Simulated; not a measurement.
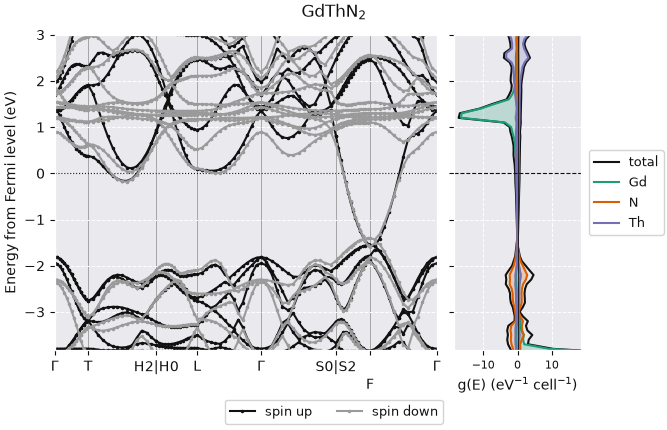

Band structure and density of states. Energies are counted from the Fermi level. The partial curves are projected on Löwdin-orthogonalised atomic shells. Spin-down states are drawn negative.

Question: Which Bravais lattice do the labels of the path belong to?

Answer: A rhombohedral lattice: the path Γ–T–H2|H0–L–Γ–S0|S2–F–Γ runs through the special points of its Brillouin zone.

System: GdThN₂, space group R-3m (No. 166), 4 atoms in the cell, GdThN2 type.

```
Gd N Th
1.0
     1.78429    1.03016    5.79006
    -1.78429    1.03016    5.79006
     0.00000   -2.06032    5.79006
Gd N Th
1 2 1
Direct
  0.50000 0.50000 0.50000
  0.75008 0.75008 0.75008
  0.24992 0.24992 0.24992
  0.00000 0.00000 0.00000
```

DFT PBEsol, scalar-relativistic, plane waves, PAW, spin-polarised, 10×10×10 k mesh, Gaussian smearing of 0.05 eV.

Question: Is there a gap at the Fermi level?

Answer: A metal: 1 spin-up and 1 spin-down bands cross the Fermi level along this path.

Question: Are there flat bands near the Fermi level?

Answer: 5 bands within 1.5 eV of the Fermi level are narrower than 0.3 eV along the path; they lie between 1.0 and 1.5 eV and signal localised states.

Question: Which levels at Γ lie nearest to the Fermi level?

Answer: At Γ the nearest levels lie 1.81 eV below and 0.90 eV above the Fermi level.

Question: Which states dominate at the Fermi level?

Answer: By projected weight, the states within 0.3 eV of the Fermi level are Th (50 %) and Gd (40 %).

Spin-orbit coupling is left out, which matters for Th and Gd.

Timing: a run of the calculation behind this (4 atoms in its input, 2 SCF iterations) took 35 s on 4 threads (processor not recorded). The command was `dft run input.yaml --threads 4 --pin off --max-ram 4096MiB --backend cpu --events-out ev --progress --plain --runs-dir out`. The program was a development build.
